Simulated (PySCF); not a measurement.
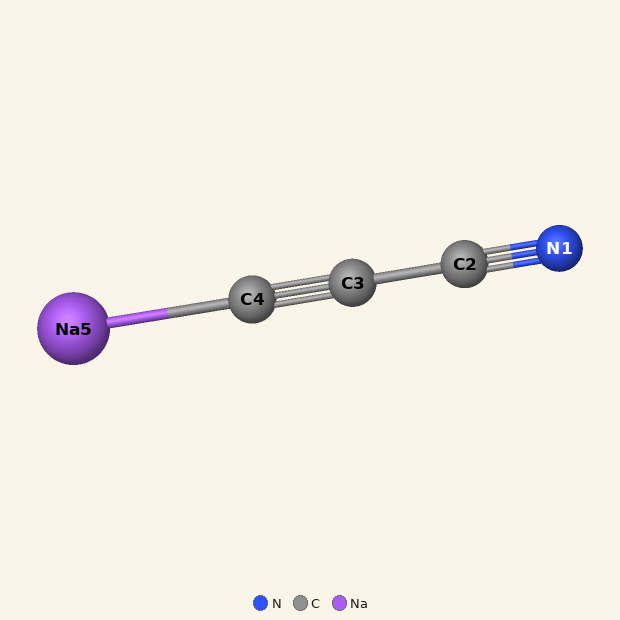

The computed structure is the end point of a GFN2-xTB optimisation. No frequency run is at hand to confirm it as a minimum. Level of theory: delta-SCF UKS SCAN, pcX-2 on the ionised atom, pcseg-1 elsewhere, spin-free X2C (PySCF 2.14.0).

Give the core-electron binding energies (to vacuum) of N1 1s, C2 1s, C3 1s, C4 1s, Na5 1s.

```
atom  level  binding energy (eV)
  N1     1s                403.5
  C2     1s                291.3
  C3     1s                289.5
  C4     1s                288.6
 Na5     1s               1080.2
```

The geometry is semi-empirical. Around Na such bond lengths and angles can be off by a tenth of an ångström or more and by several degrees, and values that hang on the shape move with them.

The PySCF run behind this (5 atoms in its input) took 8.1 s of wall time on one thread (processor not recorded).
